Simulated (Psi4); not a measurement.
Field calculation, with input and output: AlNH2Cl (part 1 of 2)

- system: AlNH2Cl, multiplicity 2, SMILES [NH2][Al][Cl]
- method: SCS-MP2/6-311++G(3df,3pd), UHF, in an applied electric field (Psi4 1.11)

The geometry comes from this level: PBE0-D4/def2-TZVP.

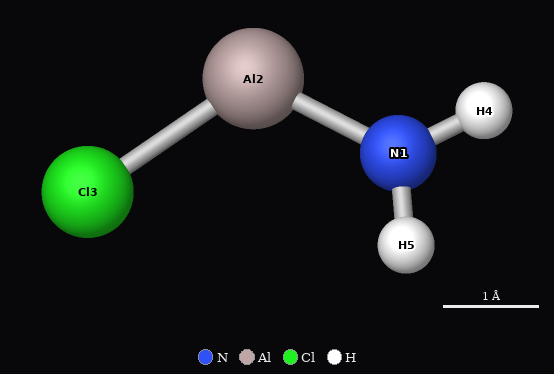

*The input geometry (ball-and-stick view, seen at a tilt; atoms are numbered from 1 in the order of the input). Sticks mark near contacts.*

Bond lengths as drawn: Al–Cl 2.12 Å, Al–N 1.76 Å and H–N 1.01 Å.

### Input (job.inp)
```
memory 1.6 GB

molecule m {
  0 2
  N     -0.549400     0.461700    -0.232000
  Al     0.402600    -0.291600     1.049100
  Cl     1.907000    -1.649700     0.440800
  H     -1.293600     1.123300    -0.083500
  H     -0.416600     0.282700    -1.215900
  units angstrom
  symmetry c1
  no_reorient
  no_com
}

set basis 6-311++G(3df,3pd)
set reference uhf
set scf_type df
set freeze_core true
set mp2_type df
set perturb_h true
set perturb_with dipole
set perturb_dipole [0.0, 0.005, 0.0]

energy('scs-mp2')
```

Launched with:
```bash
psi4 -i job.inp -o job.out -n 1
```

### What the program printed
```
Psi4 1.11 release

   => Loading Basis Set <=

    Name: 6-311++G(3DF,3PD)
    Role: ORBITAL
    Keyword: BASIS

         ---------------------------------------------------------
                                   SCF
                              UHF Reference
                        1 Threads,   1525 MiB Core
         ---------------------------------------------------------

  ==> Geometry <==

    Molecular point group: c1
    Full point group: C1

    Geometry (in Angstrom), charge = 0, multiplicity = 2:

       Center              X                  Y                   Z               Mass
    ------------   -----------------  -----------------  -----------------  -----------------
         N           -0.549400000000     0.461700000000    -0.232000000000    14.003074004430
         AL           0.402600000000    -0.291600000000     1.049100000000    26.981538530000
         CL           1.907000000000    -1.649700000000     0.440800000000    34.968852682000
         H           -1.293600000000     1.123300000000    -0.083500000000     1.007825032230
         H           -0.416600000000     0.282700000000    -1.215900000000     1.007825032230

  Running in c1 symmetry.

  Rotational constants: A =      0.69567  B =      0.06638  C =      0.06060 [cm^-1]
  Rotational constants: A =  20855.58596  B =   1990.15011  C =   1816.78978 [MHz]
  Nuclear repulsion =  119.267187368278741

  Charge       = 0
  Multiplicity = 2
  Electrons    = 39
  Nalpha       = 20
  Nbeta        = 19

  ==> Algorithm <==

  SCF Algorithm Type is DF.
  DIIS enabled.
  MOM disabled.
  Fractional occupation disabled.
  Guess Type is SAD.
  Energy threshold   = 1.00e-08
  Density threshold  = 1.00e-08
  Integral threshold = 1.00e-12

  ==> Primary Basis <==

  Basis Set: 6-311++G(3DF,3PD)
    Blend: 6-311++G(3DF,3PD)
    Number of shells: 63
    Number of basis functions: 169
    Number of Cartesian functions: 189
    Spherical Harmonics?: true
    Max angular momentum: 3

   => Loading Basis Set <=

    Name: (6-311++G(3DF,3PD) AUX)
    Role: JKFIT
    Keyword: DF_BASIS_SCF

  ==> Integral Setup <==

  DFHelper Memory: AOs need 0.107 GiB; user supplied 1.118 GiB.
  SCF_SUBTYPE=INCORE selected. In-core MEM_DF algorithm will be used.
  Using in-core AOs.

  ==> MemDFJK: Density-Fitted J/K Matrices <==

    J tasked:                   Yes
    K tasked:                   Yes
    wK tasked:                   No
    Memory [MiB]:              1144
    Algorithm:                 Core
    Schwarz Cutoff:           1E-12
    Mask sparsity (%):       4.6567
    Fitting Condition:        1E-10

   => Auxiliary Basis Set <=

  Basis Set: (6-311++G(3DF,3PD) AUX)
    Blend: AUG-CC-PVTZ-JKFIT
    Number of shells: 142
    Number of basis functions: 488
    Number of Cartesian functions: 601
    Spherical Harmonics?: true
    Max angular momentum: 4

  Perturbing V by 0.005000 mu(y).
  Minimum eigenvalue in the overlap matrix is 1.9362410236E-04.
  Reciprocal condition number of the overlap matrix is 2.1672853669E-05.
    Using symmetric orthogonalization.

  ==> Pre-Iterations <==

  SCF Guess: Superposition of Atomic Densities via on-the-fly atomic UHF (no occupation information).

   -------------------------
    Irrep   Nso     Nmo
   -------------------------
     A        169     169
   -------------------------
    Total     169     169
   -------------------------

  ==> Iterations <==

                           Total Energy        Delta E     RMS |[F,P]|

   @DF-UHF iter SAD:  -756.30130962785893   -7.56301e+02   0.00000e+00
   @DF-UHF iter   1:  -756.99884204522891   -6.97532e-01   3.52038e-03 DIIS/ADIIS
   @DF-UHF iter   2:  -757.10066176695159   -1.01820e-01   2.20642e-03 DIIS/ADIIS
   @DF-UHF iter   3:  -757.15866175355495   -5.80000e-02   2.35812e-04 DIIS/ADIIS
   @DF-UHF iter   4:  -757.16045607208662   -1.79432e-03   8.24783e-05 DIIS
   @DF-UHF iter   5:  -757.16073984523359   -2.83773e-04   2.43958e-05 DIIS
   @DF-UHF iter   6:  -757.16078134736631   -4.15021e-05   8.83998e-06 DIIS
   @DF-UHF iter   7:  -757.16078690515985   -5.55779e-06   3.37971e-06 DIIS
   @DF-UHF iter   8:  -757.16078771742639   -8.12267e-07   1.26030e-06 DIIS
   @DF-UHF iter   9:  -757.16078783201010   -1.14584e-07   5.30045e-07 DIIS
   @DF-UHF iter  10:  -757.16078785954915   -2.75390e-08   2.10716e-07 DIIS
   @DF-UHF iter  11:  -757.16078786486901   -5.31986e-09   9.42990e-08 DIIS
   @DF-UHF iter  12:  -757.16078786595108   -1.08207e-09   3.87964e-08 DIIS
   @DF-UHF iter  13:  -757.16078786611388   -1.62800e-10   1.32698e-08 DIIS
   @DF-UHF iter  14:  -757.16078786612809   -1.42109e-11   6.75417e-09 DIIS
  Energy and wave function converged.

  ==> Post-Iterations <==

   @Spin Contamination Metric:   2.768226804E-03
   @S^2 Expected:                7.500000000E-01
   @S^2 Observed:                7.527682268E-01
   @S   Expected:                5.000000000E-01
   @S   Observed:                5.000000000E-01

    Orbital Energies [Eh]
    ---------------------

    Alpha Occupied:

       1A   -104.800183     2A    -58.507838     3A    -15.539185
       4A    -10.527479     5A     -7.995907     6A     -7.993520
       7A     -7.993421     8A     -4.917257     9A     -3.233524
      10A     -3.229870    11A     -3.228491    12A     -1.124673
      13A     -1.059297    14A     -0.655919    15A     -0.614964
      16A     -0.517265    17A     -0.453203    18A     -0.451248
      19A     -0.411374    20A     -0.323125

    Alpha Virtual:

      21A      0.027117    22A      0.038172    23A      0.054742
      24A      0.068180    25A      0.083356    26A      0.086558
      27A      0.098069    28A      0.142086    29A      0.151205
      30A      0.169966    31A      0.172920    32A      0.195112
      33A      0.207061    34A      0.208931    35A      0.225554
      36A      0.243423    37A      0.249183    38A      0.253183
      39A      0.269376    40A      0.275573    41A      0.285765
      42A      0.296312    43A      0.302824    44A      0.317224
      45A      0.396300    46A      0.429107    47A      0.446468
      48A      0.471582    49A      0.479100    50A      0.492357
      51A      0.523802    52A      0.549430    53A      0.552185
      54A      0.580325    55A      0.600329    56A      0.619024
      57A      0.626726    58A      0.645134    59A      0.651052
      60A      0.661474    61A      0.697598    62A      0.722452
      63A      0.732725    64A      0.801449    65A      0.841182
      66A      0.859335    67A      0.884847    68A      0.898421
      69A      0.906456    70A      0.928071    71A      0.946023
      72A      1.002736    73A      1.021760    74A      1.027469
      75A      1.048624    76A      1.094682    77A      1.110457
      78A      1.118905    79A      1.180200    80A      1.193786
      81A      1.220948    82A      1.278000    83A      1.304725
      84A      1.323322    85A      1.434336    86A      1.463074
      87A      1.472722    88A      1.484115    89A      1.523986
      90A      1.530578    91A      1.583410    92A      1.641672
      93A      1.699405    94A      1.859853    95A      2.037517
      96A      2.114771    97A      2.187305    98A      2.369244
      99A      2.422492   100A      2.423622   101A      2.459392
     102A      2.485871   103A      2.492217   104A      2.512508
     105A      2.583493   106A      2.616258   107A      2.660112
     108A      2.678723   109A      2.759580   110A      2.829086
     111A      2.873046   112A      2.934267   113A      2.977442
     114A      3.094638   115A      3.134604   116A      3.167740
     117A      3.181163   118A      3.197879   119A      3.415661
     120A      3.422873   121A      3.458524   122A      3.489114
     123A      3.552939   124A      3.555160   125A      3.660555
     126A      3.754071   127A      3.966980   128A      4.072614
     129A      4.085708   130A      4.327300   131A      4.441668
     132A      4.492347   133A      4.541069   134A      4.660935
     135A      4.982258   136A      5.076399   137A      5.219959
     138A      5.469932   139A      5.495888   140A      5.616628
     141A      5.695412   142A      5.711998   143A      5.727669
     144A      5.755388   145A      5.790080   146A      5.836502
     147A      5.982070   148A      6.528864   149A      8.702305
     150A      8.743549   151A      8.767152   152A      8.816290
     153A      8.991833   154A      9.049780   155A      9.466873
     156A      9.469095   157A      9.779441   158A     10.666879
     159A     11.005188   160A     11.231351   161A     11.236903
     162A     11.776259   163A     12.061302   164A     26.794971
     165A     26.911546   166A     27.602909   167A     38.486883
     168A    123.442493   169A    219.565305

    Beta Occupied:

       1A   -104.799161     2A    -58.502037     3A    -15.536694
       4A    -10.526314     5A     -7.993062     6A     -7.992997
       7A     -7.991823     8A     -4.906984     9A     -3.225604
      10A     -3.224708    11A     -3.219097    12A     -1.119103
      13A     -1.051170    14A     -0.652942    15A     -0.593326
      16A     -0.499064    17A     -0.451829    18A     -0.445055
      19A     -0.412775

    Beta Virtual:
```

The Psi4 run behind this (5 atoms in its input) took 26 s (wall time) on one thread of Intel Xeon 6975P-C (Granite Rapids). The host was shared with other jobs, which can slow a run.
